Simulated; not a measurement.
# Geometry relaxation of CH$_{4}$BFSi

The run: geometry relaxation of CH$_{4}$BFSi. Method and program: RKS revPBE-D4/cc-pVDZ.

It belongs to a series of runs on one base structure; here: start relaxed. Figures and captions count atoms from 1; the log counts them from 0 in places.

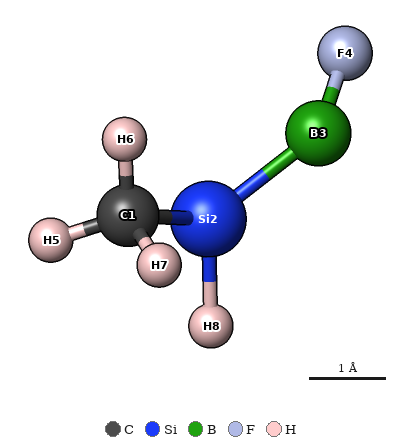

Figure 1. The structure as given in the input (ball-and-stick view, seen at a tilt; atoms are numbered from 1 in the order of the input). Bond lengths as drawn: B–F 1.31 Å, B–Si 1.85 Å, C–H 1.09 Å, C–Si 1.90 Å and H–Si 1.47 Å.

## Key numbers

| quantity | value |
| --- | --- |
| outcome | converged |
| total energy | −12369.6040 eV |
| mean-field energy | −12369.1577 eV |
| largest force (length of the vector) at the end | 0.020 eV/Å |
| hardware | 1 thread of Arm Neoverse V1, 24 GiB of memory available, shared host |
| wall time | 21 s |
| peak memory | 0.14 GiB |

## Input file
```yaml
crystal:
  periodic: [false, false, false]
  atoms:
    - { symbol: C, position_ang: [0.15264, 1.12151, -0.48119] }
    - { symbol: Si, position_ang: [-0.43124, -0.34883, 0.57766] }
    - { symbol: B, position_ang: [0.24836, -2.0428, 0.27513] }
    - { symbol: F, position_ang: [-0.1515, -3.19955, -0.20375] }
    - { symbol: H, position_ang: [-0.60811, 1.89543, -0.53766] }
    - { symbol: H, position_ang: [0.38383, 0.80827, -1.49606] }
    - { symbol: H, position_ang: [1.0492, 1.57169, -0.06146] }
    - { symbol: H, position_ang: [-0.64318, 0.19429, 1.92732] }
basis:
  gaussian: { orbitals: cc-pVDZ }
hamiltonian:
  xc: revpbe
  dispersion: d4
relax:
  f_tol: 0.02
  max_steps: 40
output:
  orbitals: {}
```

Command:
```bash
dft run input.yaml --threads 1 --pin off --max-ram 2048MiB --backend cpu --events-out ev --progress --plain --runs-dir out
```

## The program's output
```
The last accepted step is kept in [file] (removed where the run ends without a failure and the disk answers)
Engine: dft, aarch64-unknown-linux-gnu
Functional definition: revPBE
  parameter kappa = 1.245
  parameter beta = 0.06672455060314922
  exchange = pbe_x(kappa = kappa, mu = beta*pi^2/3)
  correlation = pbe_c(beta = beta)
940 factors; their error is unknown
mean field evaluation 1: about -12362.0951 eV, gradient 5.2e1 eV
mean field evaluation 2: about -12345.8729 eV, gradient 8.4e1 eV
mean field evaluation 4: about -12367.4725 eV, gradient 1.7e1 eV
mean field evaluation 8: about -12368.7209 eV, gradient 9.8e-2 eV
mean field evaluation 16: about -12368.6862 eV, gradient 1.7e-5 eV
mean field -12368.68616773 eV, -454.5408328676 hartree, gradient 1.7e-5 eV, S^2 0.000000; 0 other end points of the search recorded, 0 dependent functions left out
the calculation of the forces begins
reference -12368.68621056 eV, -454.5408344415 hartree; 19, 19 occupied and 61, 61 virtual orbitals, 940 factors
relax step   1: F+E_penalty+E_count = -12369.13013894 eV  Δ(F+E_penalty+E_count) = +0.000e0 eV  max|allowed force component| = 1.390e0 eV/Å  Δτ_max = 0.0000 Å  (28 SCF iters, accepted)
these checks for a lower state are left out or cut short: starts, cluster_reference, orbital_swaps, neighbouring_geometries, increment
940 factors; their error is unknown
mean field -12369.00487334 eV, -454.5525450827 hartree, gradient 2.0e-5 eV, S^2 0.000000; 0 other end points of the search recorded, 0 dependent functions left out
the calculation of the forces begins
reference -12369.00491656 eV, -454.5525466710 hartree; 19, 19 occupied and 61, 61 virtual orbitals, 940 factors
relax step   2: F+E_penalty+E_count = -12369.44568061 eV  Δ(F+E_penalty+E_count) = -3.155e-1 eV  max|allowed force component| = 1.469e0 eV/Å  Δτ_max = 0.1928 Å  (35 SCF iters, accepted)
these checks for a lower state are left out or cut short: starts, cluster_reference, orbital_swaps, neighbouring_geometries, increment
940 factors; their error is unknown
mean field evaluation 32: about -12369.1025 eV, gradient 1.9e-5 eV
mean field -12369.10254100 eV, -454.5561343030 hartree, gradient 1.9e-5 eV, S^2 0.000000; 0 other end points of the search recorded, 0 dependent functions left out
the calculation of the forces begins
reference -12369.10258325 eV, -454.5561358557 hartree; 19, 19 occupied and 61, 61 virtual orbitals, 940 factors
relax step   3: F+E_penalty+E_count = -12369.54493252 eV  Δ(F+E_penalty+E_count) = -9.925e-2 eV  max|allowed force component| = 1.540e0 eV/Å  Δτ_max = 0.1921 Å  (36 SCF iters, accepted)
these checks for a lower state are left out or cut short: starts, cluster_reference, orbital_swaps, neighbouring_geometries, increment
940 factors; their error is unknown
mean field -12369.14224341 eV, -454.5575933396 hartree, gradient 1.7e-5 eV, S^2 0.000000; 0 other end points of the search recorded, 0 dependent functions left out
the calculation of the forces begins
reference -12369.14228573 eV, -454.5575948949 hartree; 19, 19 occupied and 61, 61 virtual orbitals, 940 factors
relax step   4: F+E_penalty+E_count = -12369.58671289 eV  Δ(F+E_penalty+E_count) = -4.178e-2 eV  max|allowed force component| = 9.244e-1 eV/Å  Δτ_max = 0.0795 Å  (29 SCF iters, accepted)
these checks for a lower state are left out or cut short: starts, cluster_reference, orbital_swaps, neighbouring_geometries, increment
940 factors; their error is unknown
mean field -12369.11992668 eV, -454.5567732149 hartree, gradient 1.3e-5 eV, S^2 0.000000; 0 other end points of the search recorded, 0 dependent functions left out
the calculation of the forces begins
reference -12369.11996859 eV, -454.5567747551 hartree; 19, 19 occupied and 61, 61 virtual orbitals, 940 factors
relax step   5: F+E_penalty+E_count = -12369.56528745 eV  Δ(F+E_penalty+E_count) = +2.143e-2 eV  max|allowed force component| = 6.887e-1 eV/Å  Δτ_max = 0.0884 Å  (31 SCF iters, rejected (line search))
these checks for a lower state are left out or cut short: starts, cluster_reference, orbital_swaps, neighbouring_geometries, increment
940 factors; their error is unknown
mean field -12369.15613496 eV, -454.5581038446 hartree, gradient 9.0e-6 eV, S^2 0.000000; 0 other end points of the search recorded, 0 dependent functions left out
the calculation of the forces begins
reference -12369.15617739 eV, -454.5581054039 hartree; 19, 19 occupied and 61, 61 virtual orbitals, 940 factors
relax step   6: F+E_penalty+E_count = -12369.60137426 eV  Δ(F+E_penalty+E_count) = -1.466e-2 eV  max|allowed force component| = 9.689e-2 eV/Å  Δτ_max = 0.0429 Å  (30 SCF iters, accepted)
these checks for a lower state are left out or cut short: starts, cluster_reference, orbital_swaps, neighbouring_geometries, increment
940 factors; their error is unknown
mean field -12369.15695026 eV, -454.5581338062 hartree, gradient 2.1e-5 eV, S^2 0.000000; 0 other end points of the search recorded, 0 dependent functions left out
the calculation of the forces begins
reference -12369.15699260 eV, -454.5581353624 hartree; 19, 19 occupied and 61, 61 virtual orbitals, 940 factors
relax step   7: F+E_penalty+E_count = -12369.60340039 eV  Δ(F+E_penalty+E_count) = -2.026e-3 eV  max|allowed force component| = 3.104e-2 eV/Å  Δτ_max = 0.0265 Å  (28 SCF iters, accepted)
these checks for a lower state are left out or cut short: starts, cluster_reference, orbital_swaps, neighbouring_geometries, increment
940 factors; their error is unknown
mean field evaluation 64: about -12369.1576 eV, gradient 9.9e-2 eV
mean field -12369.15763940 eV, -454.5581591318 hartree, gradient 1.7e-5 eV, S^2 0.000000; 0 other end points of the search recorded, 0 dependent functions left out
the calculation of the forces begins
reference -12369.15768180 eV, -454.5581606898 hartree; 19, 19 occupied and 61, 61 virtual orbitals, 940 factors
relax step   8: F+E_penalty+E_count = -12369.60398336 eV  Δ(F+E_penalty+E_count) = -5.830e-4 eV  max|allowed force component| = 1.710e-2 eV/Å  Δτ_max = 0.0143 Å  (29 SCF iters, accepted)
```

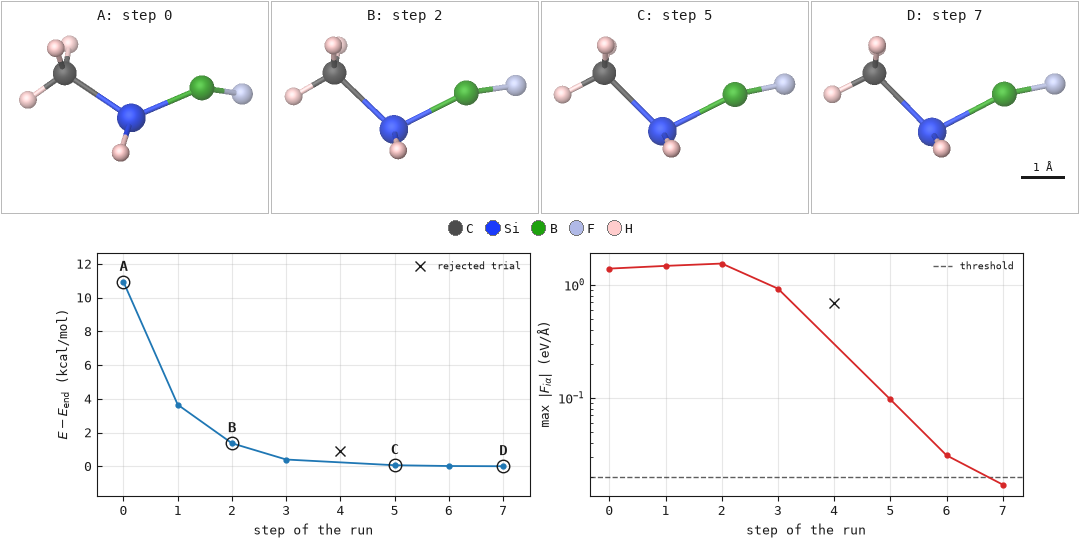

Figure 2. Frames of the relaxation (ball-and-stick view, seen at a tilt) above the curves, on which the letters mark them (the first geometry is step 0 here and step 1 in the log).

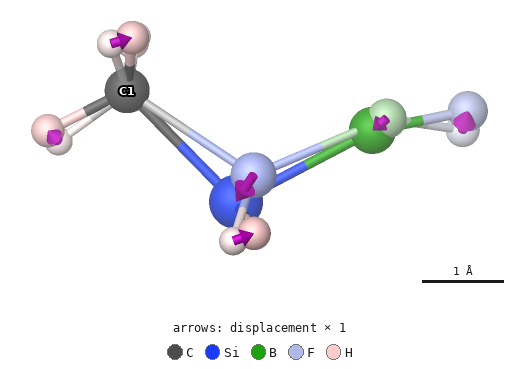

Figure 3. Start (faint) and end (solid) with the displacements as pink arrows, at true length (ball-and-stick view, seen at a tilt). The two geometries are laid on each other by the best rigid fit. The largest move after the best rigid fit is that of Si2, 0.48 Å. Largest moves by element: Si 0.48 Å, F 0.42 Å, H 0.28 Å, B 0.25 Å, C 0.03 Å. Among the contacts that change: Si2–B3 1.850 → 1.936 Å, Si2–H8 1.470 → 1.532 Å, C1–Si2 1.904 → 1.945 Å, C1–H5 1.087 → 1.110 Å. Among the angles that change: B3–Si2–H8 122.8° → 95.4°, Si2–B3–F4 138.9° → 158.2°, C1–Si2–B3 120.2° → 106.7°. After 7 geometry steps the energy has fallen by 10.9 kcal/mol. The largest force component goes from 1.4 to 0.017 eV/Å. The line search rejected the trial step at point 4 (counted from 0) and went back. (Atoms are counted from 1 in the order of the input.)

```
940 factors; their error is unknown
mean field -12369.15763940 eV, -454.5581591318 hartree, gradient 1.7e-5 eV, S^2 0.000000; 1 other end points of the search recorded, 0 dependent functions left out
the calculation of the forces begins
reference -12369.15768180 eV, -454.5581606898 hartree; 19, 19 occupied and 61, 61 virtual orbitals, 940 factors
Total energy: -12369.60402575 eV, -454.5745635275 hartree
Atom 0 at     0.144817     1.123801    -0.508812 Å, force    -0.003059     0.005021    -0.008515 eV/Å
Atom 1 at    -0.874948    -0.214900     0.465826 Å, force     0.001578     0.009248    -0.017103 eV/Å
Atom 2 at     0.055962    -1.896360     0.237004 Å, force    -0.004174    -0.005341     0.013069 eV/Å
Atom 3 at     0.219431    -3.166369    -0.016545 Å, force     0.002008     0.008303     0.001346 eV/Å
Atom 4 at    -0.435883     2.069158    -0.487812 Å, force     0.003080    -0.006657     0.005993 eV/Å
Atom 5 at     0.262770     0.826786    -1.569839 Å, force    -0.001009     0.003277     0.002684 eV/Å
Atom 6 at     1.141539     1.309124    -0.065777 Å, force    -0.001989    -0.002722    -0.001895 eV/Å
Atom 7 at    -0.513689    -0.051230     1.945945 Å, force     0.003564    -0.011129     0.004421 eV/Å
Dipole moment:     0.198189    -0.072273    -0.131160 e Å
```

## Trajectory as extended XYZ (Å, eV, eV/Å), 8 frames, from step=1 to step=8
```
8
Properties=species:S:1:pos:R:3:forces:R:3 step=1 energy=-12369.13014
C     0.1526    1.1215   -0.4812    0.3792  -0.5578   0.0848
Si   -0.4312   -0.3488    0.5777   -0.9919   1.3897  -0.5098
B     0.2484   -2.0428    0.2751   -0.1715  -0.6403  -0.1052
F    -0.1515   -3.1995   -0.2037    0.5049  -0.6099  -0.0596
H    -0.6081    1.8954   -0.5377   -0.6815   0.3919   0.0979
H     0.3838    0.8083   -1.4961    0.1343  -0.2162  -0.6936
H     1.0492    1.5717   -0.0615    0.6181   0.3328   0.2932
H    -0.6432    0.1943    1.9273    0.2084  -0.0903   0.8923
8
Properties=species:S:1:pos:R:3:forces:R:3 step=2 energy=-12369.44568
C     0.1613    1.1206   -0.5011    0.2579  -0.1039   0.0638
Si   -0.6129   -0.2957    0.5407   -0.5319   0.8081   0.1276
B     0.1662   -1.9962    0.2870   -0.1616  -1.4689  -0.5606
F    -0.0021   -3.2374   -0.1958    0.3976   0.9300   0.4950
H    -0.5689    1.9497   -0.5174   -0.1176   0.1017  -0.0181
H     0.3542    0.8061   -1.5408   -0.0250  -0.0480  -0.1411
H     1.1060    1.5014   -0.0679    0.0284  -0.0008   0.0480
H    -0.6038    0.1515    1.9952    0.1522  -0.2182  -0.0146
8
Properties=species:S:1:pos:R:3:forces:R:3 step=3 energy=-12369.54493
C     0.1532    1.1225   -0.5105    0.1328   0.1993   0.0922
Si   -0.7903   -0.2399    0.4927    0.0031   0.2321   0.4022
B     0.1034   -1.9316    0.2608   -0.0305  -1.5401  -0.4764
F     0.1271   -3.2259   -0.1129    0.0644   1.4454   0.4701
H    -0.5075    2.0227   -0.5163    0.1617  -0.1436  -0.0419
H     0.3163    0.8060   -1.5615   -0.0319   0.0337   0.0584
H     1.1319    1.4028   -0.0524   -0.2656  -0.0898  -0.1112
H    -0.5340    0.0434    2.0001   -0.0340  -0.1371  -0.3936
8
Properties=species:S:1:pos:R:3:forces:R:3 step=4 energy=-12369.58671
C     0.1452    1.1269   -0.5107    0.0938   0.1420   0.0531
Si   -0.8349   -0.2216    0.4772    0.0027  -0.0292   0.0559
B     0.0838   -1.9110    0.2522   -0.0389  -0.9244  -0.2719
F     0.1671   -3.2027   -0.0537    0.0056   0.9200   0.2535
H    -0.4702    2.0541   -0.5089    0.0578  -0.0783  -0.0097
H     0.2923    0.8207   -1.5657   -0.0178  -0.0011   0.0182
H     1.1306    1.3578   -0.0537   -0.1043  -0.0295  -0.0559
H    -0.5139   -0.0242    1.9633    0.0012   0.0005  -0.0432
8
Properties=species:S:1:pos:R:3:forces:R:3 step=5 energy=-12369.56529 accepted=F
C     0.1520    1.1237   -0.4964   -0.1424  -0.2369  -0.1072
Si   -0.8379   -0.2231    0.4923   -0.1636   0.1639  -0.0802
B     0.0315   -1.9147    0.1810    0.1508   0.6887   0.5093
F     0.2424   -3.1691   -0.0437   -0.0433  -0.5940  -0.2570
H    -0.4378    2.0594   -0.4916   -0.0420   0.0667  -0.0003
H     0.2494    0.7838   -1.5460    0.0694   0.1063  -0.0543
H     1.1499    1.3183   -0.0701    0.1067   0.0156   0.0327
H    -0.5495    0.0218    1.9744    0.0644  -0.2102  -0.0430
8
Properties=species:S:1:pos:R:3:forces:R:3 step=6 energy=-12369.60137
C     0.1471    1.1261   -0.5098    0.0253  -0.0200   0.0059
Si   -0.8490   -0.2158    0.4786   -0.0654  -0.0143   0.0156
B     0.0552   -1.9092    0.2544    0.0218   0.0248  -0.0969
F     0.1961   -3.1713   -0.0492    0.0045  -0.0160   0.0481
H    -0.4569    2.0563   -0.5105   -0.0063   0.0087   0.0087
H     0.2844    0.8150   -1.5641   -0.0040  -0.0059  -0.0028
H     1.1335    1.3431   -0.0593    0.0185   0.0028   0.0027
H    -0.5104   -0.0440    1.9601    0.0056   0.0199   0.0186
8
Properties=species:S:1:pos:R:3:forces:R:3 step=7 energy=-12369.60340
C     0.1469    1.1210   -0.5080   -0.0150   0.0140  -0.0137
Si   -0.8671   -0.2153    0.4723   -0.0135   0.0127  -0.0226
B     0.0574   -1.8969    0.2352   -0.0040  -0.0155   0.0310
F     0.2115   -3.1659   -0.0283    0.0104  -0.0078  -0.0066
H    -0.4449    2.0591   -0.4925    0.0112   0.0160  -0.0053
H     0.2704    0.8198   -1.5672   -0.0038   0.0030   0.0051
H     1.1402    1.3195   -0.0635    0.0035  -0.0053   0.0040
H    -0.5144   -0.0413    1.9520    0.0112  -0.0171   0.0081
8
Properties=species:S:1:pos:R:3:forces:R:3 step=8 energy=-12369.60398
C     0.1448    1.1238   -0.5088   -0.0031   0.0050  -0.0085
Si   -0.8749   -0.2149    0.4658    0.0016   0.0092  -0.0171
B     0.0560   -1.8964    0.2370   -0.0042  -0.0053   0.0131
F     0.2194   -3.1664   -0.0165    0.0020   0.0083   0.0013
H    -0.4359    2.0692   -0.4878    0.0031  -0.0067   0.0060
H     0.2628    0.8268   -1.5698   -0.0010   0.0033   0.0027
H     1.1415    1.3091   -0.0658   -0.0020  -0.0027  -0.0019
H    -0.5137   -0.0512    1.9459    0.0036  -0.0111   0.0044
```

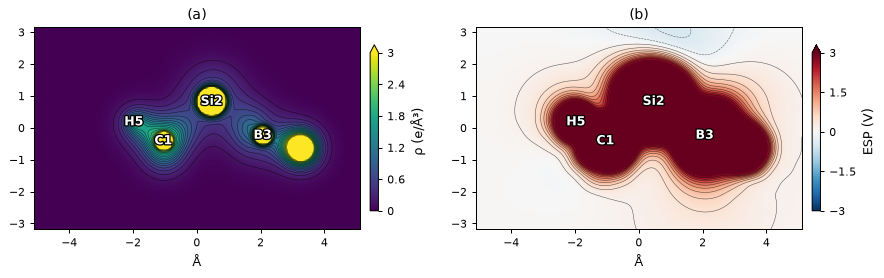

Figure 4. (a) total electron density; (b) electrostatic potential on the plane of atoms C1, Si2 and B3. The section cuts through C, Si, B and H sites. Si–B (1.94 Å): ρ at the midpoint is about 0.71 e/Å³. C–Si (1.94 Å): ρ is about 0.8 e/Å³ halfway. C–H (1.11 Å): ρ at the midpoint is about 1.8 e/Å³.

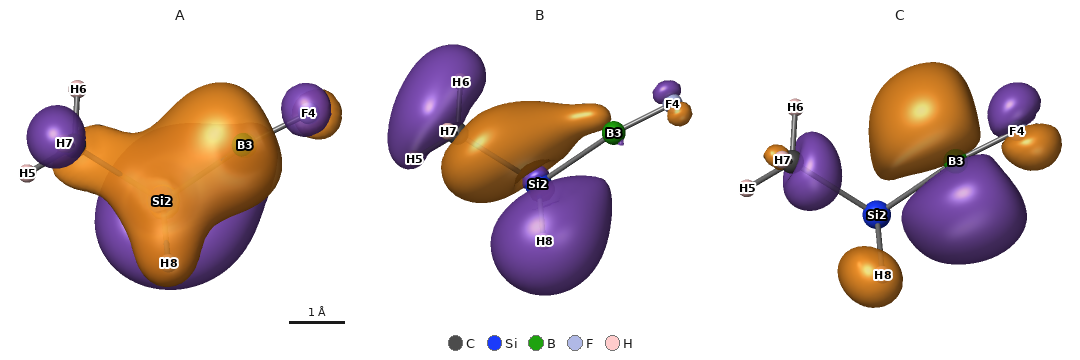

Figure 5. Three frontier orbitals at ±0.1 Å⁻³ᐟ² (orange and purple are the two phases). B is the HOMO−1 (−7.61 eV). Its weight (Hirshfeld) is mainly on Si2 (35 %), C1 (30 %) and H8 (25 %). A is the HOMO (−4.86 eV). C is the LUMO (−2.68 eV). By Hirshfeld shares it lies mainly on B3 (60 %), Si2 (20 %) and F4 (15 %). The HOMO–LUMO gap is 2.18 eV between the orbital energies.
